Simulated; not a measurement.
## Electronic structure of CH2AlClO in real space

The calculation's input:

```
crystal:
  periodic: [false, false, false]
  atoms:
    - { symbol: Cl, position_ang: [-1.8871, -2.3062, 0.7547] }
    - { symbol: Al, position_ang: [-0.976, -0.4929, -0.1643] }
    - { symbol: C, position_ang: [0.5575, 0.61, 0.0385] }
    - { symbol: O, position_ang: [0.3632, 0.3014, -1.2874] }
    - { symbol: H, position_ang: [1.536, 0.1175, 0.3605] }
    - { symbol: H, position_ang: [0.4485, 1.7061, 0.2518] }
basis:
  gaussian: { orbitals: def2-SVP }
hamiltonian:
  xc: pbe0
relax:
  f_tol: 0.02
  max_steps: 50
output:
  orbitals: {}
```

Launched as:

```sh
dft run input.yaml --threads 1 --pin off --max-ram 2048MiB --backend cpu --events-out ev --progress --plain --runs-dir out
```

The fields are those of the relaxed geometry.

Level of theory: RKS PBE0/def2-SVP.

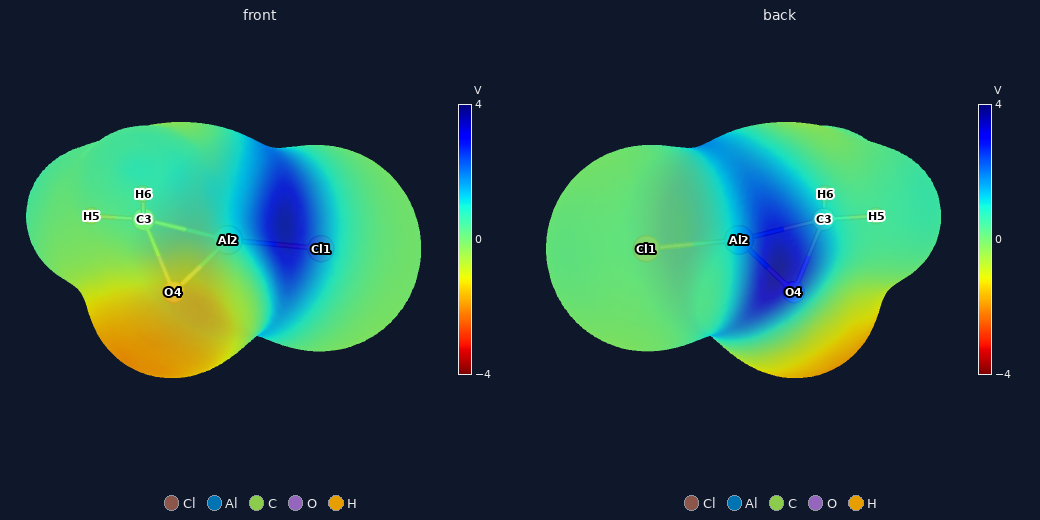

Figure 1. The electrostatic potential painted on the density surface at 0.002 e/bohr³, seen from the front and from behind; red is negative and blue positive.

Describe the electrostatic potential map.

Answer. The most negative region (about −2.0 V, or −46 kcal/mol for a unit charge) lies over O4, the most positive (about +3.4 V, or +78 kcal/mol for a unit charge) over Al2. O4 is a likely acceptor of a hydrogen bond.

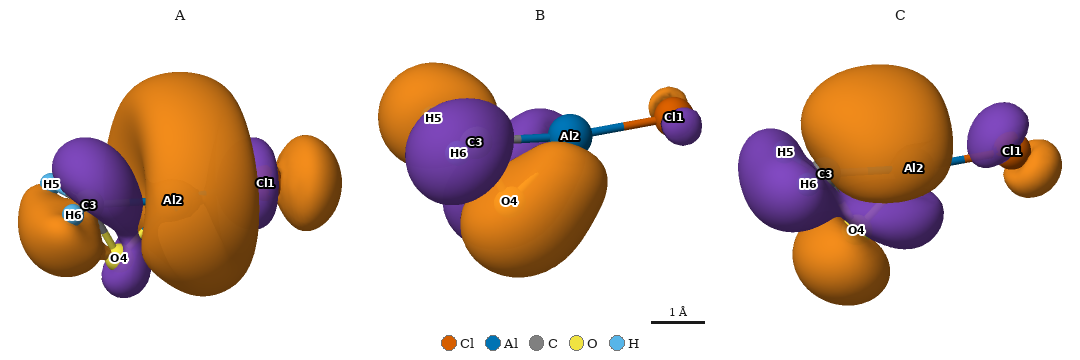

Figure 2. Three frontier orbitals at ±0.06 Å⁻³ᐟ² (orange and purple are the two phases), in no order.

Order the three orbitals by energy and name them.

Answer. B is the HOMO−1 (−7.79 eV). It lies mainly on O4 (about 65 %), C3 (about 15 %), H5 (about 5 %) and H6 (about 5 %). C is the HOMO (−6.67 eV). Its weight (Hirshfeld) is mainly on O4 (about 35 %), C3 (about 30 %) and Al2 (about 25 %). A is the LUMO (−1.56 eV). Its weight (Hirshfeld) is mainly on Al2 (about 55 %), Cl1 (about 20 %) and C3 (about 20 %).

What is the HOMO–LUMO gap?

Answer. 5.11 eV between the orbital energies.

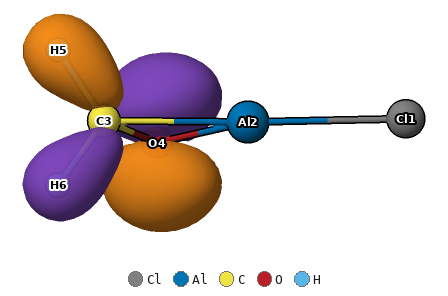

Figure 3. The HOMO−1 at ±0.2 Å⁻³ᐟ² (orange and purple are the two phases), seen from one side.

Where does this orbital lie, and at what energy?

Answer. By Hirshfeld shares it lies mainly on O4 (about 65 %), C3 (about 15 %), H5 (about 5 %) and H6 (about 5 %). Its energy is −7.79 eV.

The PBE0/def2-SVP relaxation behind this (6 atoms in its input) took 23 s of wall time on one thread of Arm Neoverse V1, with a peak memory of 0.16 GiB. The host was shared, so the time is rough. The program was a development build.
